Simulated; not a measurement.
# Pulling apart: 1-atom Al bridge, between Al (111) faces with pyramids, part 3 of 7

Aim: conductance and force as the electrodes are drawn apart.

DFT PBE, plane waves, PAW; relaxation of a junction, electrodes held but for their tips (the session's first sound run).

So far, conductance of the junction (G₀): step 3 (transmission, displacement 0 Å) 1.01.

## (5) Transmission between the leads, displacement 0.3 Å

This step: DFT PBE, plane waves, PAW; transmission of a junction between electrodes.

The transmission is computed for this geometry in the same way.

input.yaml

```yaml
crystal:
  lattice:
    - [8.570134188, 0.0, 0.0]
    - [4.285067094, 7.4219539206, 0.0]
    - [0.0, 0.0, 26.1079869883]
  atoms:
    - { symbol: Al, position: [0.722222222, 0.722222222, 0.0] }
    - { symbol: Al, position: [0.722222222, 0.055555556, 0.0] }
    - { symbol: Al, position: [0.722222222, 0.388888889, 0.0] }
    - { symbol: Al, position: [0.055555556, 0.722222222, 0.0] }
    - { symbol: Al, position: [0.055555556, 0.055555556, 0.0] }
    - { symbol: Al, position: [0.055555556, 0.388888889, 0.0] }
    - { symbol: Al, position: [0.388888889, 0.722222222, 0.0] }
    - { symbol: Al, position: [0.388888889, 0.055555556, 0.0] }
    - { symbol: Al, position: [0.388888889, 0.388888889, 0.0] }
    - { symbol: Al, position: [0.833333334, 0.833333333, 0.089340288] }
    - { symbol: Al, position: [0.833333333, 0.166666667, 0.089340288] }
    - { symbol: Al, position: [0.833333333, 0.5, 0.089340288] }
    - { symbol: Al, position: [0.166666667, 0.833333333, 0.089340288] }
    - { symbol: Al, position: [0.166666667, 0.166666667, 0.089340288] }
    - { symbol: Al, position: [0.166666667, 0.5, 0.089340288] }
    - { symbol: Al, position: [0.5, 0.833333333, 0.089340288] }
    - { symbol: Al, position: [0.5, 0.166666667, 0.089340288] }
    - { symbol: Al, position: [0.5, 0.5, 0.089340288] }
    - { symbol: Al, position: [0.944444444, 0.944444444, 0.178680577] }
    - { symbol: Al, position: [0.944444444, 0.277777778, 0.178680577] }
    - { symbol: Al, position: [0.944444445, 0.611111111, 0.178680577] }
    - { symbol: Al, position: [0.277777778, 0.944444444, 0.178680577] }
    - { symbol: Al, position: [0.277777778, 0.277777778, 0.178680577] }
    - { symbol: Al, position: [0.277777778, 0.611111111, 0.178680577] }
    - { symbol: Al, position: [0.611111112, 0.944444444, 0.178680577] }
    - { symbol: Al, position: [0.611111111, 0.277777778, 0.178680577] }
    - { symbol: Al, position: [0.611111111, 0.611111111, 0.178680577] }
    - { symbol: Al, position: [0.3889636213, 0.3889299927, 0.2623368674] }
    - { symbol: Al, position: [0.7221305585, 0.3889505744, 0.2623373004] }
    - { symbol: Al, position: [0.388973727, 0.7221179092, 0.2623371396] }
    - { symbol: Al, position: [0.5000624805, 0.5000005084, 0.3440264183] }
    - { symbol: Al, position: [0.501724644, 0.5000013907, 0.4542561336] }
    - { symbol: Al, position: [0.5001173396, 0.499999779, 0.5663072719] }
    - { symbol: Al, position: [0.6110389939, 0.6110059873, 0.6482555699] }
    - { symbol: Al, position: [0.2780046078, 0.6110151135, 0.6482509266] }
    - { symbol: Al, position: [0.6110437239, 0.2779803841, 0.6482531868] }
    - { symbol: Al, position: [0.388888889, 0.388888889, 0.731979135] }
    - { symbol: Al, position: [0.388888889, 0.722222222, 0.731979135] }
    - { symbol: Al, position: [0.388888889, 0.055555556, 0.731979135] }
    - { symbol: Al, position: [0.722222222, 0.388888889, 0.731979135] }
    - { symbol: Al, position: [0.722222222, 0.722222222, 0.731979135] }
    - { symbol: Al, position: [0.722222222, 0.055555556, 0.731979135] }
    - { symbol: Al, position: [0.055555556, 0.388888889, 0.731979135] }
    - { symbol: Al, position: [0.055555556, 0.722222222, 0.731979135] }
    - { symbol: Al, position: [0.055555556, 0.055555556, 0.731979135] }
    - { symbol: Al, position: [0.5, 0.5, 0.821319423] }
    - { symbol: Al, position: [0.5, 0.833333333, 0.821319423] }
    - { symbol: Al, position: [0.5, 0.166666667, 0.821319423] }
    - { symbol: Al, position: [0.833333333, 0.5, 0.821319423] }
    - { symbol: Al, position: [0.833333334, 0.833333333, 0.821319423] }
    - { symbol: Al, position: [0.833333333, 0.166666667, 0.821319423] }
    - { symbol: Al, position: [0.166666667, 0.5, 0.821319423] }
    - { symbol: Al, position: [0.166666667, 0.833333333, 0.821319423] }
    - { symbol: Al, position: [0.166666667, 0.166666667, 0.821319423] }
    - { symbol: Al, position: [0.611111111, 0.611111111, 0.910659712] }
    - { symbol: Al, position: [0.611111112, 0.944444444, 0.910659712] }
    - { symbol: Al, position: [0.611111111, 0.277777778, 0.910659712] }
    - { symbol: Al, position: [0.944444445, 0.611111111, 0.910659712] }
    - { symbol: Al, position: [0.944444444, 0.944444444, 0.910659712] }
    - { symbol: Al, position: [0.944444444, 0.277777778, 0.910659712] }
    - { symbol: Al, position: [0.277777778, 0.611111111, 0.910659712] }
    - { symbol: Al, position: [0.277777778, 0.944444444, 0.910659712] }
    - { symbol: Al, position: [0.277777778, 0.277777778, 0.910659712] }
kpoints:
  mp_grid: { grid: [4, 4, 1] }
scf:
  occupations: { method: fermi_dirac, width: 0.1 }
hamiltonian:
  xc: pbe
output:
  transmission:
    leads: [[54, 0]]
    e_range: [-0.42, 0.42]
    de: 0.035
    kmesh: [4, 4]
  write_potential: true
  write_density: true
  volumetric_format: npy
```

Launch:

```sh
$ dft run input.yaml --threads 16 --pin off --max-ram 61440MiB --backend cuda --events-out ev --progress --plain --runs-dir out --max-vram 78GiB
```

Numbers of over 12 decimals in the logs are rounded to 6 here.

What it wrote:

```text
[...]
Crystal: 63 atoms, lattice volume = 1660.654 Å³
Basis set: ecut = 420 eV, 32553 PW (Γ)
Bands: 158, of which v1, the nominal top of the filled ones, is band 95 counted from 1 (94 counted from 0)
Symmetry: 1 space group operations
[...]
k-points: 10 of 16 (time reversal used)
[...]
SCF iter   1: F=—  HF=-33851.482291 eV  |F-HF|=—  |Δ(HF+E_count)|=         —  Δρ=2.58e-3  dr2=2.80e0  ethr=1.77e-3  ⟨swp⟩=10.4  Hψ=9864  notcnv=0  defer=33
[...]
SCF iter   9: F=-33851.296880 eV  HF=-33851.296880 eV  |F-HF|=3.54e-8  |Δ(HF+E_count)|=   3.80e-8  Δρ=6.47e-7  dr2=4.52e-8  ethr=5.29e-11  ⟨swp⟩=24.4  Hψ=8812  notcnv=0
SCF 1 converged in 9 iterations: F = -33851.296880 eV  dr2 = 4.52e-8
[...]
transmission: 33 of 330 steps passed
transmission: 72 of 330 steps passed
[...]
transmission: 330 of 330 steps passed
[...]
SCF converged after 9 iterations
[...]
--- Transmission ---
  basis      : 559 plane waves across, 33 finite elements along
  points     : 10, standing for a mesh of 4 x 4
  on the GPU : 10 of these points
[...]
filled         : 5.3 meV under the level at which it is neutral
    channels       : 1.206250e1 a spin
[...]
junction   : crystal 0 to crystal 0, -0.47 to 23.31 Å
    transmission   : 1.075091e0 a spin
[...]
resistance     : 6.8088e-3 Ω µm² beyond half of each lead's own
```

The job ended after 91 s (1 × NVIDIA GB200 with 16 threads of Arm Neoverse V2, shared host; peak memory 6.6 GiB; 11 min of CPU time).

Numbers from this step:

| Item | Value |
| --- | --- |
| energy at zero smearing | -33850.8482 eV |
| transmission at the energy nearest the Fermi level, one spin | 1.075 |
| step of the lead's Hamiltonian | 28 meV |
| conductance of the junction | 1.096 G₀ |
| channels of the bulk lead, one spin, mean over the mesh | 12.06 |

Table of transmission, one spin by energy, zero at the Fermi level:

```
energy (eV)  transmission, one spin
     -0.420                   0.879
     -0.350                   0.911
     -0.280                   0.947
     -0.210                   0.990
     -0.175                    1.01
     -0.105                     1.1
     -0.035                    1.05
      0.000                    1.07
      0.035                    1.12
      0.105                    1.23
      0.175                    1.37
      0.210                    1.48
      0.280                    1.75
      0.350                    2.06
      0.420                    2.48
```

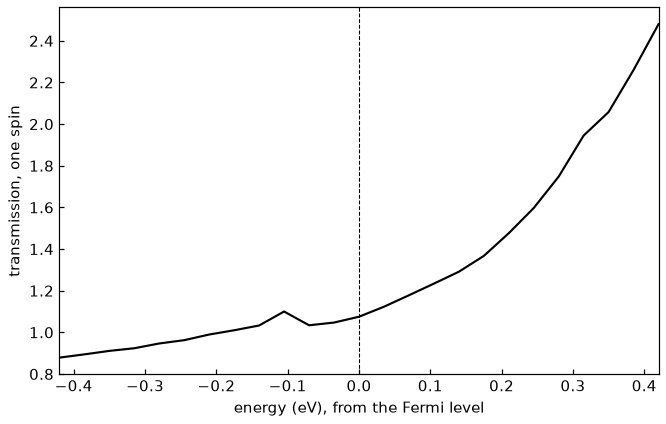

Transmission, one spin, plotted against energy.

The conductance is 1.10 G₀. The conductance is 1.1 times that of the last run that gave one. The lead's Hamiltonian steps by 28.0 meV, which the program calls too much for a lead. The largest term of the program's error estimate is 25 %, from the k-mesh.

## (6) Relaxation of the scattering region, displacement 0.6 Å

This step: DFT PBE, plane waves, PAW; relaxation of a junction, electrodes held but for their tips.

The electrodes are moved to a displacement of 0.6 Å, starting from the last relaxed geometry, with the added length put in thirds behind each tip atom and into one gap between the tips; the free atoms then relax.

The cell differs from the one that the last finished run ended in (c 26.108 → 26.408 Å).

input.yaml

```yaml
crystal:
  lattice:
    - [8.570134188, 0.0, 0.0]
    - [4.285067094, 7.4219539206, 0.0]
    - [0.0, 0.0, 26.4079869883]
  atoms:
    - { symbol: Al, position: [0.722222222, 0.722222222, 0.0] }
    - { symbol: Al, position: [0.722222222, 0.055555556, 0.0] }
    - { symbol: Al, position: [0.722222222, 0.388888889, 0.0] }
    - { symbol: Al, position: [0.055555556, 0.722222222, 0.0] }
    - { symbol: Al, position: [0.055555556, 0.055555556, 0.0] }
    - { symbol: Al, position: [0.055555556, 0.388888889, 0.0] }
    - { symbol: Al, position: [0.388888889, 0.722222222, 0.0] }
    - { symbol: Al, position: [0.388888889, 0.055555556, 0.0] }
    - { symbol: Al, position: [0.388888889, 0.388888889, 0.0] }
    - { symbol: Al, position: [0.833333334, 0.833333333, 0.088325365] }
    - { symbol: Al, position: [0.833333333, 0.166666667, 0.088325365] }
    - { symbol: Al, position: [0.833333333, 0.5, 0.088325365] }
    - { symbol: Al, position: [0.166666667, 0.833333333, 0.088325365] }
    - { symbol: Al, position: [0.166666667, 0.166666667, 0.088325365] }
    - { symbol: Al, position: [0.166666667, 0.5, 0.088325365] }
    - { symbol: Al, position: [0.5, 0.833333333, 0.088325365] }
    - { symbol: Al, position: [0.5, 0.166666667, 0.088325365] }
    - { symbol: Al, position: [0.5, 0.5, 0.088325365] }
    - { symbol: Al, position: [0.944444444, 0.944444444, 0.17665073] }
    - { symbol: Al, position: [0.944444444, 0.277777778, 0.17665073] }
    - { symbol: Al, position: [0.944444445, 0.611111111, 0.17665073] }
    - { symbol: Al, position: [0.277777778, 0.944444444, 0.17665073] }
    - { symbol: Al, position: [0.277777778, 0.277777778, 0.17665073] }
    - { symbol: Al, position: [0.277777778, 0.611111111, 0.17665073] }
    - { symbol: Al, position: [0.611111112, 0.944444444, 0.17665073] }
    - { symbol: Al, position: [0.611111111, 0.277777778, 0.17665073] }
    - { symbol: Al, position: [0.611111111, 0.611111111, 0.17665073] }
    - { symbol: Al, position: [0.388963621, 0.388929993, 0.259356668] }
    - { symbol: Al, position: [0.722130558, 0.388950574, 0.259357096] }
    - { symbol: Al, position: [0.388973727, 0.722117909, 0.259356937] }
    - { symbol: Al, position: [0.50006248, 0.500000508, 0.343904943] }
    - { symbol: Al, position: [0.501724644, 0.500001391, 0.452882426] }
    - { symbol: Al, position: [0.50011734, 0.499999779, 0.567447375] }
    - { symbol: Al, position: [0.611038994, 0.611005987, 0.652251457] }
    - { symbol: Al, position: [0.278004608, 0.611015113, 0.652246866] }
    - { symbol: Al, position: [0.611043724, 0.277980384, 0.652249101] }
    - { symbol: Al, position: [0.388888889, 0.388888889, 0.735023905] }
    - { symbol: Al, position: [0.388888889, 0.722222222, 0.735023905] }
    - { symbol: Al, position: [0.388888889, 0.055555556, 0.735023905] }
    - { symbol: Al, position: [0.722222222, 0.388888889, 0.735023905] }
    - { symbol: Al, position: [0.722222222, 0.722222222, 0.735023905] }
    - { symbol: Al, position: [0.722222222, 0.055555556, 0.735023905] }
    - { symbol: Al, position: [0.055555556, 0.388888889, 0.735023905] }
    - { symbol: Al, position: [0.055555556, 0.722222222, 0.735023905] }
    - { symbol: Al, position: [0.055555556, 0.055555556, 0.735023905] }
    - { symbol: Al, position: [0.5, 0.5, 0.82334927] }
    - { symbol: Al, position: [0.5, 0.833333333, 0.82334927] }
    - { symbol: Al, position: [0.5, 0.166666667, 0.82334927] }
    - { symbol: Al, position: [0.833333333, 0.5, 0.82334927] }
    - { symbol: Al, position: [0.833333334, 0.833333333, 0.82334927] }
    - { symbol: Al, position: [0.833333333, 0.166666667, 0.82334927] }
    - { symbol: Al, position: [0.166666667, 0.5, 0.82334927] }
    - { symbol: Al, position: [0.166666667, 0.833333333, 0.82334927] }
    - { symbol: Al, position: [0.166666667, 0.166666667, 0.82334927] }
    - { symbol: Al, position: [0.611111111, 0.611111111, 0.911674635] }
    - { symbol: Al, position: [0.611111112, 0.944444444, 0.911674635] }
    - { symbol: Al, position: [0.611111111, 0.277777778, 0.911674635] }
    - { symbol: Al, position: [0.944444445, 0.611111111, 0.911674635] }
    - { symbol: Al, position: [0.944444444, 0.944444444, 0.911674635] }
    - { symbol: Al, position: [0.944444444, 0.277777778, 0.911674635] }
    - { symbol: Al, position: [0.277777778, 0.611111111, 0.911674635] }
    - { symbol: Al, position: [0.277777778, 0.944444444, 0.911674635] }
    - { symbol: Al, position: [0.277777778, 0.277777778, 0.911674635] }
kpoints:
  mp_grid: { grid: [2, 2, 1] }
scf:
  occupations: { method: fermi_dirac, width: 0.1 }
hamiltonian:
  xc: pbe
relax:
  constraints:
    - { sites: [0, 1, 2, 3, 4, 5, 6, 7, 8, 9, 10, 11, 12, 13, 14, 15, 16, 17, 18, 19, 20, 21, 22, 23, 24, 25, 26, 36, 37, 38, 39, 40, 41, 42, 43, 44, 45, 46, 47, 48, 49, 50, 51, 52, 53, 54, 55, 56, 57, 58, 59, 60, 61, 62] }
  f_tol: 0.05
  max_steps: 45
```

What it wrote:

```text
[...]
Crystal: 63 atoms, lattice volume = 1679.737 Å³
Basis set: ecut = 420 eV, 32903 PW (Γ), exchange–correlation on 120×120×360 points (8 copies of the dense FFT grid, shifted against one another)
Bands: 158, of which v1, the nominal top of the filled ones, is band 95 counted from 1 (94 counted from 0)
Symmetry: 1 space group operations
[...]
k-points: 4
[...]
- { symbol: Al, position: [0.722222, 0.388889, 0.0] }
    - { symbol: Al, position: [0.055556, 0.722222222, 0.0] }
    - { symbol: Al, position: [0.055556, 0.055556, 0.0] }
    - { symbol: Al, position: [0.055556, 0.388889, 0.0] }
    - { symbol: Al, position: [0.388888889, 0.722222222, 0.0] }
    - { symbol: Al, position: [0.388889, 0.055556, 0.0] }
[...]
- { symbol: Al, position: [0.944444, 0.277777778, 0.911674635] }
    - { symbol: Al, position: [0.277778, 0.611111111, 0.911674635] }
    - { symbol: Al, position: [0.277778, 0.944444, 0.911674635] }
    - { symbol: Al, position: [0.277778, 0.277777778, 0.911674635] }
[key lines of the parts left out:]
SCF converged after 7 iterations
```

The job ended after 1.9 s (1 × NVIDIA GB200 with 16 threads; peak memory 1.4 GiB; 5.7 s of CPU time).

The steps of the relaxation:

```
step  energy less that of the first step (eV)  largest force component (eV/Å)
   1                                   0.0000                          0.5023
   2                                  -0.0327                          0.1647
   3                                  -0.0398                          0.0373
```

The atoms that moved most (Å):

```
atom      dx     dy      dz  length
Al31   0.000  0.000  -0.093   0.093
Al33  -0.001  0.000   0.086   0.086
Al32  -0.010  0.000   0.016   0.019
```

The largest force component on a free atom ends at 0.037 eV/Å, under the limit of 0.05. The apex atoms end 6.08 Å apart, and their nearest bridge atoms lie at 2.99 Å (Al–Al) and 3.10 Å (Al–Al).

## (7) Transmission between the leads, displacement 0.6 Å

This step: DFT PBE, plane waves, PAW; transmission of a junction between electrodes.

The transmission is computed for this geometry in the same way.

Edit input.yaml of step 6 so:

```diff
@@ -33,11 +33,11 @@
     - { symbol: Al, position: [0.611111111, 0.611111111, 0.17665073] }
-    - { symbol: Al, position: [0.388963621, 0.388929993, 0.259356668] }
-    - { symbol: Al, position: [0.722130558, 0.388950574, 0.259357096] }
-    - { symbol: Al, position: [0.388973727, 0.722117909, 0.259356937] }
-    - { symbol: Al, position: [0.50006248, 0.500000508, 0.343904943] }
-    - { symbol: Al, position: [0.501724644, 0.500001391, 0.452882426] }
-    - { symbol: Al, position: [0.50011734, 0.499999779, 0.567447375] }
-    - { symbol: Al, position: [0.611038994, 0.611005987, 0.652251457] }
-    - { symbol: Al, position: [0.278004608, 0.611015113, 0.652246866] }
-    - { symbol: Al, position: [0.611043724, 0.277980384, 0.652249101] }
+    - { symbol: Al, position: [0.3889198196, 0.3889076355, 0.2593019817] }
+    - { symbol: Al, position: [0.722182728, 0.3889146703, 0.2593024466] }
+    - { symbol: Al, position: [0.3889232604, 0.7221777032, 0.2593022204] }
+    - { symbol: Al, position: [0.5000151629, 0.5000001908, 0.3403785973] }
+    - { symbol: Al, position: [0.5006122619, 0.5000005379, 0.4534941282] }
+    - { symbol: Al, position: [0.5000450226, 0.4999999119, 0.5707062737] }
+    - { symbol: Al, position: [0.6110025965, 0.6109919274, 0.6522630306] }
+    - { symbol: Al, position: [0.2780268363, 0.610991991, 0.6522611423] }
+    - { symbol: Al, position: [0.6110026675, 0.2780161165, 0.6522621217] }
     - { symbol: Al, position: [0.388888889, 0.388888889, 0.735023905] }
@@ -70,3 +70,3 @@
 kpoints:
-  mp_grid: { grid: [2, 2, 1] }
+  mp_grid: { grid: [4, 4, 1] }
 scf:
@@ -75,6 +75,10 @@
   xc: pbe
-relax:
-  constraints:
-    - { sites: [0, 1, 2, 3, 4, 5, 6, 7, 8, 9, 10, 11, 12, 13, 14, 15, 16, 17, 18, 19, 20, 21, 22, 23, 24, 25, 26, 36, 37, 38, 39, 40, 41, 42, 43, 44, 45, 46, 47, 48, 49, 50, 51, 52, 53, 54, 55, 56, 57, 58, 59, 60, 61, 62] }
-  f_tol: 0.05
-  max_steps: 45
+output:
+  transmission:
+    leads: [[54, 0]]
+    e_range: [-0.42, 0.42]
+    de: 0.035
+    kmesh: [4, 4]
+  write_potential: true
+  write_density: true
+  volumetric_format: npy
```

What it wrote:

```text
[...]
Crystal: 63 atoms, lattice volume = 1679.737 Å³
Basis set: ecut = 420 eV, 32903 PW (Γ)
Bands: 158, of which v1, the nominal top of the filled ones, is band 95 counted from 1 (94 counted from 0)
Symmetry: 1 space group operations
[...]
k-points: 10 of 16 (time reversal used)
[...]
SCF converged after 10 iterations
[...]
--- Transmission ---
  basis      : 559 plane waves across, 33 finite elements along
  points     : 10, standing for a mesh of 4 x 4
  on the GPU : 10 of these points
[...]
filled         : 2.4 meV under the level at which it is neutral
    channels       : 1.206250e1 a spin
[...]
junction   : crystal 0 to crystal 0, -0.47 to 23.61 Å
    transmission   : 1.078612e0 a spin
[...]
resistance     : 6.8715e-3 Ω µm² beyond half of each lead's own
```

The job ended after 85 s (1 × NVIDIA GB200 with 16 threads; peak memory 6.6 GiB; 10 min of CPU time).

Table of transmission, one spin by energy, zero at the Fermi level:

```
energy (eV)  transmission, one spin
     -0.420                   0.986
     -0.315                    1.01
     -0.245                    1.03
     -0.140                    1.06
     -0.035                    1.06
      0.000                    1.08
      0.035                    1.10
      0.140                    1.18
      0.245                    1.40
      0.315                    1.69
      0.420                    2.23
```

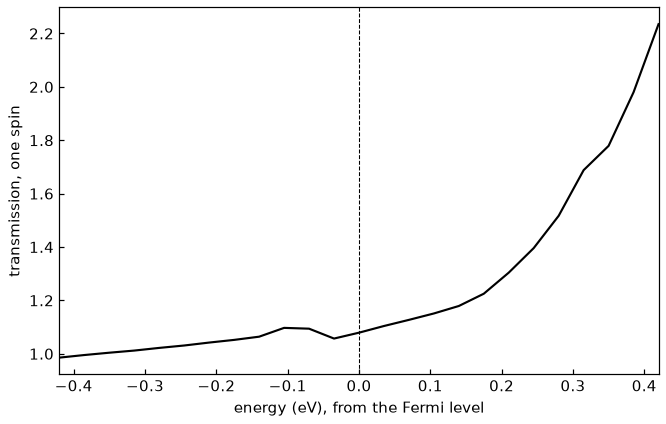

Transmission, one spin against energy.

The conductance is 1.09 G₀. The conductance is 0.99 times that of the last run that gave one. The lead's Hamiltonian steps by 27.2 meV, which the program calls too much for a lead. The largest term of the program's error estimate is 31 %, from the steps of its leads' Hamiltonians or their offsets.

(Continued in part 4 of 7.)

[Logs are printed without paths, hosts, clocks, repeated set-up lines and the standing remarks that a program may print on its own settings, such as how far it seeks lower states.]

[Hosts, paths, dates, database ids (printed as entryN), source tags and the programs' standing remarks are cut or masked in the printed files.]
